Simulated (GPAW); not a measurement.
# What passes: alkanedithiol-5 between two Pd chains

The transmission of alkanedithiol-5 between two Pd chains, at zero bias (PBE in GPAW, DZP basis). The scale is logarithmic. Both spins are treated alike.

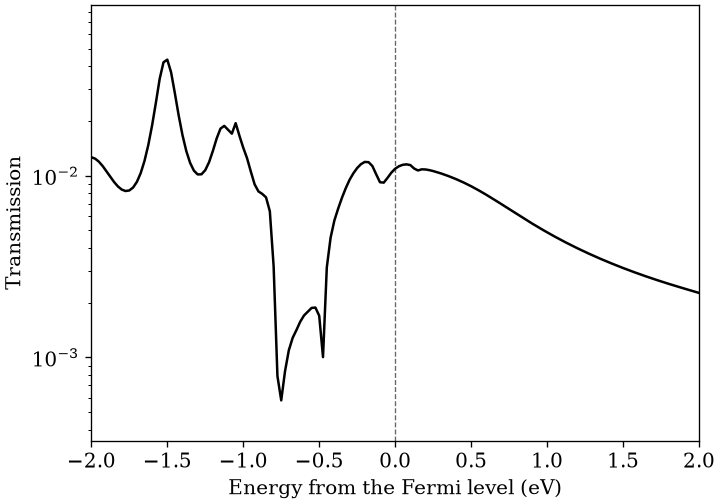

At the Fermi level the lead offers four channels for each spin, of which 0.0109 gets through. That makes a conductance of 0.0109 G₀ (G₀ = 2e²/h) at low temperature; averaged over the energies that count at 300 K it is 0.0107 G₀. Over the window the transmission spans 1.9 powers of ten, from 0.00058 at −0.8 eV to 0.044 at −1.5 eV. Semilocal functionals put molecular levels too close to the Fermi level, which as a rule makes such conductances too large.

Unless a measurement is named, the values are calculated.

Run time: 13 min on 1 thread of Arm Neoverse V1, shared host (GPAW, transmission, PBE, LCAO, H10Pd16C5S2, 33 atoms, k-mesh 1×1×2, basis dzp, transverse mesh 1×1).
